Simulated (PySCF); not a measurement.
# C2H5B+ (doublet): open-shell or spin-flip excitations

Aim: compute the open-shell or spin-flip excitations of C2H5B+ (doublet) (`B[CH+][CH2]`).

Computed with PySCF 2.14.0 and routines of our own; the level stands in each step. Atoms count from 0.

### 1 The system as given

8 atoms, charge 1, multiplicity 2; geometry from: GFN2-xTB.

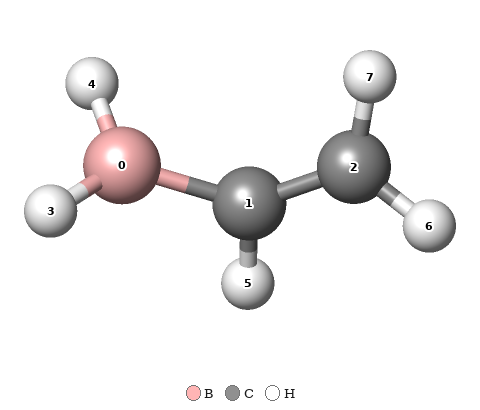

The starting geometry (boron pink, carbon grey, hydrogen white).

### 2 Open-shell or spin-flip excitations: unrestricted TDA B3LYP/def2-SVPD

Job settings and geometry (Å):

```
{"job": {"kind": "uabs", "xc": "B3LYP", "basis": "def2-SVPD", "nstates": 10, "tda": true}, "charge": 1, "multiplicity": 2}
B      1.209954     0.056470     0.572067
C     -0.106759    -0.372306    -0.034946
C     -1.170584     0.267413    -0.532170
H      2.254734     0.067960     0.051684
H      1.164972     0.356988     1.707900
H     -0.081955    -1.471555    -0.109670
H     -1.806036    -0.163076    -1.301977
H     -1.455268     1.267518    -0.221974
```

Method: unrestricted TDA B3LYP/def2-SVPD, vertical, gas phase, core orbitals frozen in the response.

The run is started by

```sh
$ OMP_NUM_THREADS=1 python excited_run.py task.json out
```

The driver reads the jobs from task.json and runs them one after another.

The log of the run:

```text
coarse grid: 6360 points
cycle   1  E = -103.5569230339  dE =  3.977e-01  |g| = 9.857e-02  |ddm| = 2.643e+00
cycle   2  E = -103.5612686235  dE = -4.346e-03  |g| = 8.664e-02  |ddm| = 5.256e-01
cycle   3  E = -103.5661288892  dE = -4.860e-03  |g| = 3.254e-02  |ddm| = 1.596e-01
cycle   4  E = -103.5668091834  dE = -6.803e-04  |g| = 5.876e-03  |ddm| = 5.779e-02
cycle   5  E = -103.5668413387  dE = -3.216e-05  |g| = 3.311e-03  |ddm| = 1.783e-02
cycle   6  E = -103.5668498827  dE = -8.544e-06  |g| = 1.846e-03  |ddm| = 7.172e-03
final grid: 60488 points
cycle   7  E = -103.5884307719  dE = -1.820e-05  |g| = 2.250e-03  |ddm| = 3.219e-02
cycle   8  E = -103.5884295043  dE =  1.268e-06  |g| = 2.868e-03  |ddm| = 6.606e-03
cycle   9  E = -103.5884337900  dE = -4.286e-06  |g| = 3.340e-04  |ddm| = 3.580e-03
cycle  10  E = -103.5884338791  dE = -8.917e-08  |g| = 1.170e-04  |ddm| = 7.523e-04
cycle  11  E = -103.5884338961  dE = -1.694e-08  |g| = 4.903e-05  |ddm| = 3.362e-04
cycle  12  E = -103.5884338985  dE = -2.449e-09  |g| = 2.360e-05  |ddm| = 1.519e-04
cycle  13  E = -103.5884338990  dE = -4.397e-10  |g| = 4.985e-06  |ddm| = 4.436e-05
converged SCF energy = -103.5884338990

Static polarisability (au): isotropic 37.551, principal 24.939 29.533 58.182

<S^2> of the reference = 0.7556 (exact 0.7500)

Excitations
state   eV       nm        f      <S^2>   main configurations
  1   2.8162    440.3   0.00343   0.771   H-1b->Lb 0.63, Hb->Lb 0.34
  2   3.5153    352.7   0.07573   0.796   Hb->Lb 0.60, H-1b->Lb 0.30
  3   4.5662    271.5   0.00710   0.788   H-2b->Lb 0.77, Ha->La 0.16
  4   4.9632    249.8   0.06203   0.875   Ha->La 0.62, Ha->L+1a 0.11, H-2b->Lb 0.11
  5   5.4037    229.4   0.03132   1.131   Ha->L+1a 0.64, H-3b->Lb 0.11
  6   5.9313    209.0   0.04860   1.007   H-3b->Lb 0.65, Ha->L+1a 0.09
  7   6.0913    203.5   0.00084   2.201   Hb->L+1b 0.53, H-1a->La 0.16, H-3b->Lb 0.12
  8   6.3778    194.4   0.00617   2.044   H-1a->La 0.35, H-1b->L+1b 0.26, Hb->L+1b 0.20, H-2a->La 0.12
  9   6.7314    184.2   0.01671   1.243   H-4b->Lb 0.64
 10   6.8211    181.8   0.05189   1.922   H-1b->L+1b 0.33, H-4b->Lb 0.14, H-1a->L+1a 0.12, H-1b->L+2b 0.11
```

Run time: 9.3 s. Hardware: 1 thread of Intel Xeon Platinum 8488C, shared host; peak memory 0.42 GiB.

In short:

```
quantity  value
    ⟨S²⟩  0.756
```

Löwdin spin populations:

| atom | value (e) |
| --- | --- |
| B0 | 0.09 |
| C1 | 0.31 |
| C2 | 0.41 |
| H3 | 0.02 |
| H4 | 0.08 |
| H5 | 0.03 |
| H6 | 0.03 |
| H7 | 0.03 |

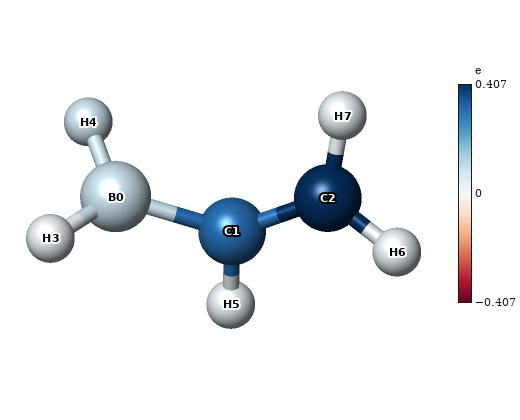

Löwdin spin populations, as colours on the atoms.

With diffuse functions Löwdin's scheme smears the spin, so small populations can have the wrong sign.

### 3 Open-shell or spin-flip excitations: unrestricted TDA B3LYP/def2-SVPD in water

Settings changed since step 2:

```diff
@@ -1,2 +1,2 @@
-{"job": {"kind": "uabs", "xc": "B3LYP", "basis": "def2-SVPD", "nstates": 10, "tda": true}, "charge": 1, "multiplicity": 2}
+{"job": {"kind": "uabs", "xc": "B3LYP", "basis": "def2-SVPD", "nstates": 10, "tda": true, "solvent": "water", "pol": false}, "charge": 1, "multiplicity": 2}
 B      1.209954     0.056470     0.572067
```

Level: unrestricted TDA B3LYP/def2-SVPD, vertical, IEF-PCM water (non-equilibrium linear response), core orbitals frozen in the response.

The log of the run:

```text
coarse grid: 6360 points
cycle   1  E = -103.6592670783  dE =  2.956e-01  |g| = 8.556e-02  |ddm| = 2.645e+00
cycle   2  E = -103.6642510923  dE = -4.984e-03  |g| = 5.599e-02  |ddm| = 4.991e-01
cycle   3  E = -103.6658506787  dE = -1.600e-03  |g| = 2.654e-02  |ddm| = 1.050e-01
cycle   4  E = -103.6662784608  dE = -4.278e-04  |g| = 5.663e-03  |ddm| = 4.448e-02
cycle   5  E = -103.6663034034  dE = -2.494e-05  |g| = 2.797e-03  |ddm| = 1.325e-02
cycle   6  E = -103.6663106274  dE = -7.224e-06  |g| = 1.305e-03  |ddm| = 6.276e-03
final grid: 60488 points
cycle   7  E = -103.6878826383  dE = -1.833e-05  |g| = 1.694e-03  |ddm| = 3.207e-02
cycle   8  E = -103.6878829460  dE = -3.077e-07  |g| = 1.695e-03  |ddm| = 5.471e-03
cycle   9  E = -103.6878844783  dE = -1.532e-06  |g| = 2.398e-04  |ddm| = 2.267e-03
cycle  10  E = -103.6878845213  dE = -4.302e-08  |g| = 9.820e-05  |ddm| = 5.235e-04
cycle  11  E = -103.6878845295  dE = -8.258e-09  |g| = 4.374e-05  |ddm| = 2.070e-04
cycle  12  E = -103.6878845316  dE = -2.038e-09  |g| = 1.709e-05  |ddm| = 1.158e-04
cycle  13  E = -103.6878845319  dE = -3.260e-10  |g| = 2.992e-06  |ddm| = 4.912e-05
converged SCF energy = -103.6878845319

<S^2> of the reference = 0.7552 (exact 0.7500)

Excitations
state   eV       nm        f      <S^2>   main configurations
  1   2.8679    432.3   0.00164   0.768   H-1b->Lb 0.54, Hb->Lb 0.44
  2   3.6421    340.4   0.08503   0.795   Hb->Lb 0.53, H-1b->Lb 0.40
  3   4.5946    269.8   0.01267   0.792   H-2b->Lb 0.66, Ha->La 0.26
  4   4.8784    254.1   0.05076   0.873   Ha->La 0.57, H-2b->Lb 0.21, Ha->L+1a 0.09
  5   5.3435    232.0   0.03562   1.030   Ha->L+1a 0.69, H-3b->Lb 0.13
  6   5.8728    211.1   0.05112   0.946   H-3b->Lb 0.68, Ha->L+1a 0.10
  7   6.1033    203.1   0.00129   2.349   Hb->L+1b 0.55, H-1a->La 0.23
  8   6.3698    194.6   0.00520   2.113   H-1b->L+1b 0.38, H-1a->La 0.33, Hb->L+1b 0.11, H-2a->La 0.10
  9   6.7467    183.8   0.06091   1.938   H-1b->L+1b 0.34, H-1a->La 0.18, H-1b->L+2b 0.09
 10   6.8488    181.0   0.02735   0.978   H-4b->Lb 0.71, H-2a->La 0.10
```

It took 9.6 s on 1 thread of Intel Xeon Platinum 8488C, shared host; peak memory 0.44 GiB.

From this job:

```csv
quantity,value
⟨S²⟩,0.755
```

### 4 Open-shell or spin-flip excitations: unrestricted TDDFT HCTH407/pcseg-1

Settings changed since step 3:

```diff
@@ -1,2 +1,2 @@
-{"job": {"kind": "uabs", "xc": "B3LYP", "basis": "def2-SVPD", "nstates": 10, "tda": true, "solvent": "water", "pol": false}, "charge": 1, "multiplicity": 2}
+{"job": {"kind": "uabs", "xc": "HCTH407", "basis": "pcseg-1", "nstates": 6, "tda": false}, "charge": 1, "multiplicity": 2}
 B      1.209954     0.056470     0.572067
```

Level: unrestricted TDDFT HCTH407/pcseg-1, vertical, gas phase, core orbitals frozen in the response.

The log of the run:

```text
coarse grid: 6360 points
cycle   1  E = -103.6147722000  dE =  3.599e-01  |g| = 8.384e-02  |ddm| = 1.853e+00
cycle   2  E = -103.6007385209  dE =  1.403e-02  |g| = 1.482e-01  |ddm| = 3.802e-01
cycle   3  E = -103.6212163494  dE = -2.048e-02  |g| = 4.205e-02  |ddm| = 2.210e-01
cycle   4  E = -103.6222891104  dE = -1.073e-03  |g| = 7.808e-03  |ddm| = 4.284e-02
cycle   5  E = -103.6223433259  dE = -5.422e-05  |g| = 2.812e-03  |ddm| = 1.364e-02
cycle   6  E = -103.6223480909  dE = -4.765e-06  |g| = 1.484e-03  |ddm| = 4.882e-03
final grid: 60488 points
cycle   7  E = -103.6367896382  dE = -3.364e-05  |g| = 5.255e-03  |ddm| = 2.083e-02
cycle   8  E = -103.6367624067  dE =  2.723e-05  |g| = 8.638e-03  |ddm| = 1.370e-02
cycle   9  E = -103.6368067122  dE = -4.431e-05  |g| = 1.638e-03  |ddm| = 9.128e-03
cycle  10  E = -103.6368082584  dE = -1.546e-06  |g| = 1.359e-04  |ddm| = 1.582e-03
cycle  11  E = -103.6368082692  dE = -1.087e-08  |g| = 8.041e-05  |ddm| = 2.324e-04
cycle  12  E = -103.6368082710  dE = -1.767e-09  |g| = 6.316e-05  |ddm| = 1.487e-04
cycle  13  E = -103.6368082744  dE = -3.408e-09  |g| = 1.475e-05  |ddm| = 9.644e-05
cycle  14  E = -103.6368082746  dE = -2.120e-10  |g| = 2.147e-06  |ddm| = 2.355e-05
converged SCF energy = -103.6368082746

Static polarisability (au): isotropic 35.305, principal 20.664 26.871 58.380

<S^2> of the reference = 0.7539 (exact 0.7500)

Excitations
state   eV       nm        f      <S^2>   main configurations
  1   2.5873    479.2   0.00590   0.764   Hb->Lb 0.85, H-1b->Lb 0.15
  2   3.2030    387.1   0.04799   0.774   H-1b->Lb 0.78, Hb->Lb 0.14
  3   4.2696    290.4   0.00417   0.766   H-2b->Lb 0.81, Ha->La 0.17
  4   4.7235    262.5   0.04927   0.795   Ha->La 0.65, H-2b->Lb 0.13, Ha->L+1a 0.11
  5   5.2153    237.7   0.02736   0.912   Ha->L+1a 0.75, H-3b->Lb 0.10
  6   5.7258    216.5   0.04728   0.882   H-3b->Lb 0.76
```

It took 7.9 s on 1 thread of Intel Xeon Platinum 8488C, shared host; peak memory 0.32 GiB.

Key values:

```
quantity  value
    ⟨S²⟩  0.754
```

### 5 Summary of results

```
                                                                                                 quantity                        value
         lowest and brightest state of nearly pure spin, of 10 (step 2, unrestricted TDA B3LYP/def2-SVPD)  2.82 eV; 3.52 eV, f = 0.076
lowest and brightest state of nearly pure spin, of 10 (step 3, unrestricted TDA B3LYP/def2-SVPD in water)  2.87 eV; 3.64 eV, f = 0.085
        lowest and brightest state of nearly pure spin, of 6 (step 4, unrestricted TDDFT HCTH407/pcseg-1)  2.59 eV; 4.72 eV, f = 0.049
```

In words: States whose ⟨S²⟩ lies well above the reference's are mixtures of spin states, an artefact of the unrestricted response, and are left out of the summary. The lowest state of nearly pure spin runs from 2.59 to 2.87 eV over the runs.
